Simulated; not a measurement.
# Calculations on C₃H₁₀N₂

## 1. Relaxation

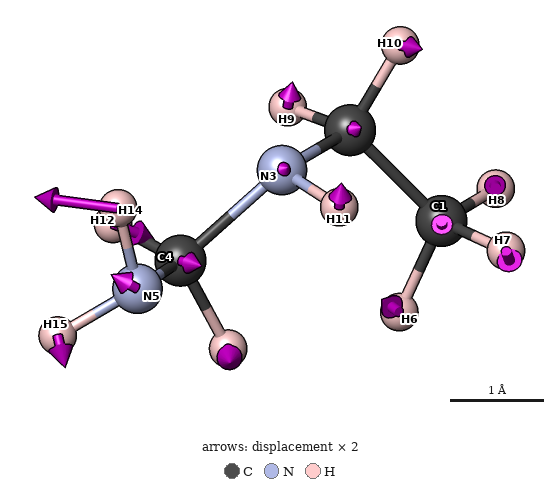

A relaxation of C$_{3}$H$_{10}$N$_{2}$. The starting structure is drawn; purple arrows show the displacements, 2 times their true length. The two geometries are superimposed by the best rigid fit.

A ball-and-stick model, seen from a free direction.

The run was meant to prepare an end point of a later path (torsion) calculation, from a guessed geometry; whether the relaxed structure still is that end point isn't judged here.

The calculation used RKS B3LYP/def2-SVP.

Input file:
```yaml
crystal:
  periodic: [false, false, false]
  atoms:
    - { symbol: C, position_ang: [-1.8607, -0.3654, -0.397] }
    - { symbol: C, position_ang: [-0.6079, -1.1062, -0.3532] }
    - { symbol: "N", position_ang: [0.3731, -0.4894, 0.492] }
    - { symbol: C, position_ang: [1.0925, 0.6762, -0.0866] }
    - { symbol: "N", position_ang: [1.8877, 1.1176, 0.9486] }
    - { symbol: H, position_ang: [-1.7781, 0.6707, -0.8881] }
    - { symbol: H, position_ang: [-2.292, -0.159, 0.5982] }
    - { symbol: H, position_ang: [-2.6144, -0.8594, -0.9957] }
    - { symbol: H, position_ang: [-0.2074, -1.2455, -1.3213] }
    - { symbol: H, position_ang: [-0.8193, -2.0974, 0.0753] }
    - { symbol: H, position_ang: [-0.0225, -0.1928, 1.4069] }
    - { symbol: H, position_ang: [1.6182, 0.4091, -0.9559] }
    - { symbol: H, position_ang: [0.2547, 1.4789, -0.3552] }
    - { symbol: H, position_ang: [2.4105, 0.3304, 1.2751] }
    - { symbol: H, position_ang: [2.5439, 1.7815, 0.5863] }
basis:
  gaussian: { orbitals: def2-SVP }
hamiltonian:
  xc: b3lyp
relax:
  f_tol: 0.015
  max_steps: 40
```

Run as
```bash
dft run input.yaml --threads 2 --pin off --max-ram 3072MiB --backend cpu --events-out ev --progress --plain --runs-dir out
```

Which element moves most?

Answer. Hydrogen: up to 0.48 Å, against 0.18 Å for nitrogen.

Describe the change and its energy.

Answer. H14 moves most after the best rigid fit: 0.48 Å. By element the largest moves are H 0.48 Å, N 0.18 Å, C 0.15 Å. Near-neighbour distances that change, for instance: C1–C2 1.456 → 1.536 Å, C4–H13 1.191 → 1.114 Å, C4–N5 1.378 → 1.451 Å, C4–H12 1.050 → 1.114 Å. Bond angles that change, for instance: N3–C4–H13 106.0° → 114.6°, N3–C4–H12 111.4° → 106.6°, N3–C4–N5 103.8° → 108.3°. Over 7 geometry steps the energy falls by 66.4 kJ/mol. The largest force component goes from 5.1 to 0.013 eV/Å. The run took 28 s on 2 threads of Arm Neoverse V2, with other jobs on the host, peak memory 0.28 GiB.

## 2. Relaxation

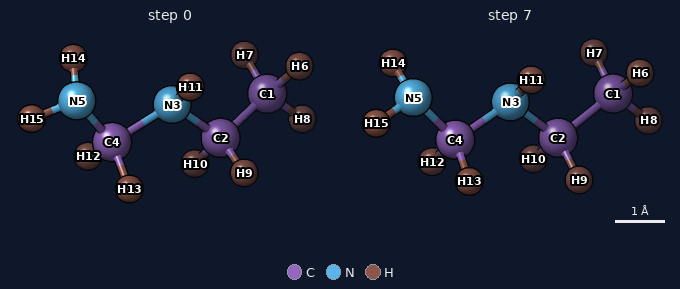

The structure of C$_{3}$H$_{10}$N$_{2}$ before (left) and after (right) a relaxation, at one scale.

Style: ball-and-stick. Shown at a tilt.

The run was meant to prepare an end point of a later path (torsion) calculation, from a guessed geometry; whether the relaxed structure still is that end point isn't judged here.

Computed with an electronic-structure code, RKS B3LYP/def2-SVP. Set-up: no spin polarisation; force threshold 0.015 eV/Å; at most 40 steps.

**Summarise the run.**

The atom that moves furthest after the best rigid fit is H14 (0.44 Å). By element the largest moves are H 0.44 Å, C 0.13 Å, N 0.12 Å. Near-neighbour distances that change, for instance: C4–H13 1.191 → 1.116 Å, C4–N5 1.378 → 1.451 Å, C1–C2 1.456 → 1.525 Å, C4–H12 1.050 → 1.114 Å. Bond angles that change, for instance: N3–C4–H13 106.0° → 113.5°, N3–C4–N5 103.8° → 108.5°, H6–C1–H8 103.0° → 107.5°. Over 6 accepted moves (7 points after the start) the energy falls by 15.2 kcal/mol. Largest force component: 4.9 eV/Å at the start, 0.014 eV/Å at the end. The line search rejected the trial step at point 3 of the run, counted from 0.

## 3. Path

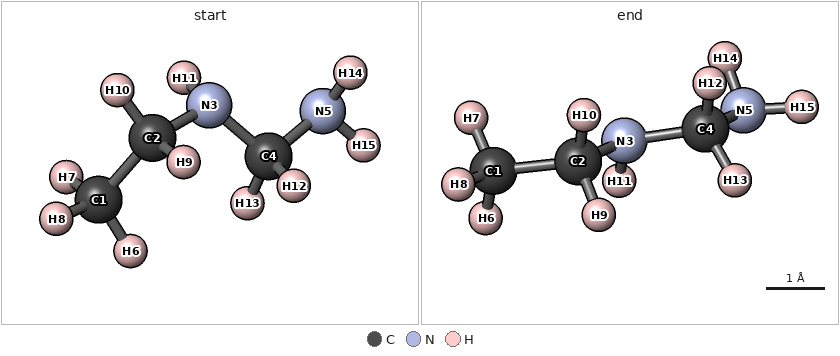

The two relaxed end points of a path for C$_{3}$H$_{10}$N$_{2}$. The picture is a ball-and-stick view, seen at a tilt.

Computed with an electronic-structure code, RKS B3LYP/def2-SVP.

Settings: 7 movable images; climbing image; force threshold 0.05 eV/Å; iteration limit 60.

Start:
```xyz
15

C    -1.9264   -0.3266   -0.5237
C    -0.6432   -1.1332   -0.2740
N     0.3695   -0.5050    0.5574
C     1.0069    0.6863    0.0398
N     2.0621    1.0744    0.9575
H    -1.7256    0.6132   -1.0631
H    -2.4208   -0.0671    0.4282
H    -2.6453   -0.9065   -1.1263
H    -0.1772   -1.3863   -1.2439
H    -0.9105   -2.0982    0.1910
H     0.0279   -0.3215    1.5010
H     1.3477    0.4427   -0.9928
H     0.3312    1.5660   -0.0647
H     2.7896    0.3586    0.9730
H     2.4925    1.9526    0.6700
```

End:
```xyz
15

C    -2.1922   -0.7386   -0.1546
C    -0.7480   -0.5810   -0.6191
N     0.0288    0.2049    0.3219
C     1.4232    0.3825   -0.0195
N     2.0452    1.2113    0.9966
H    -2.6990    0.2399   -0.0942
H    -2.2293   -1.1975    0.8459
H    -2.7675   -1.3670   -0.8526
H    -0.7365   -0.1585   -1.6522
H    -0.2783   -1.5784   -0.7029
H    -0.3884    1.1258    0.4647
H     1.8652   -0.6339   -0.1311
H     1.5793    0.8885   -1.0020
H     2.0701    0.7104    1.8855
H     3.0056    1.4408    0.7431
```

Question: Predict the minimum-energy path and its barrier.

Answer: Forward barrier 9.7 kJ/mol, backward barrier 13.5 kJ/mol, with image 4 at the top; the reaction energy is −3.8 kJ/mol. The motion is a rotation about the C2–N3 bond by about 115°. No bond forms or breaks between the ends. Among the angles between lasting bonds that change up to the highest image: C1–C2–N3 116.6° → 112.9°, N3–C2–H10 107.8° → 110.6°. The band converged in 6 iterations. The largest component of the band force went from 6.2 to 0.041 eV/Å. The climbing image converged on the top of the path. Its vibrational analysis gives one imaginary mode (130i cm⁻¹), as a transition state must have.

Energies of the converged images:

```
image  path (Å)  E (kJ/mol)
    0      0.00         0.0
    1      0.57         1.1
    2      1.14         4.1
    3      1.71         7.9
    4      2.28         9.7
    5      2.88         7.4
    6      3.49         2.4
    7      4.10        -2.2
    8      4.70        -3.8
```

The geometry at the top of the path:

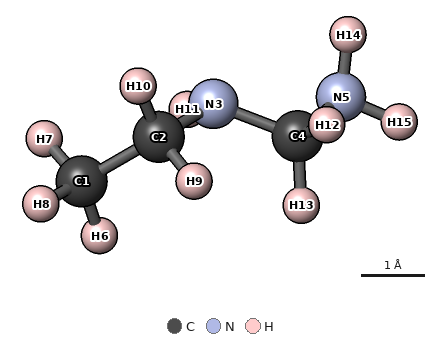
